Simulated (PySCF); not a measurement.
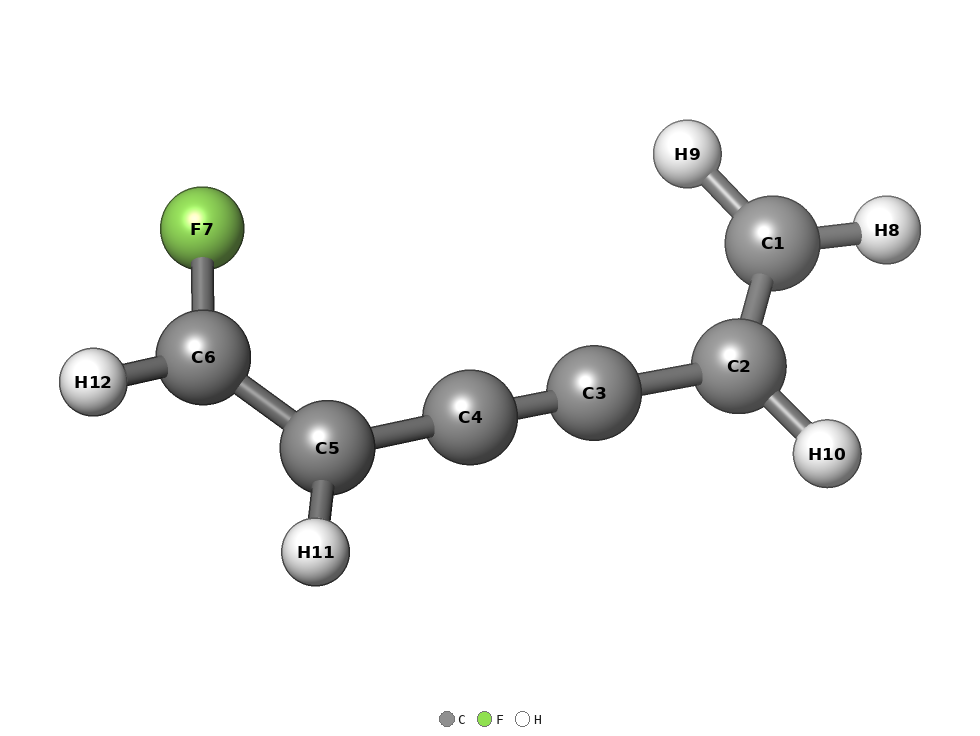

Computed geometry: PBE0-D3(BJ)/def2-SVP optimisation. No frequency run is at hand to confirm it as a minimum. Level of theory: delta-SCF UKS SCAN, pcX-2 on the ionised atom, pcseg-1 elsewhere, spin-free X2C (PySCF 2.14.0).

Give the core-electron binding energies (to vacuum) of C1 1s, C2 1s, C3 1s, C4 1s, C5 1s, C6 1s, F7 1s.

| atom | level | binding energy (eV) |
| --- | --- | --- |
| C1 | 1s | 289.9 |
| C2 | 1s | 291.1 |
| C3 | 1s | 290.2 |
| C4 | 1s | 290.3 |
| C5 | 1s | 291.2 |
| C6 | 1s | 292.4 |
| F7 | 1s | 693.1 |

Timing: the PySCF run behind this (12 atoms in its input) took 60 s of wall time on one thread of Arm Neoverse V1, with a peak memory of 0.6 GiB. The host was shared, so the time is rough.
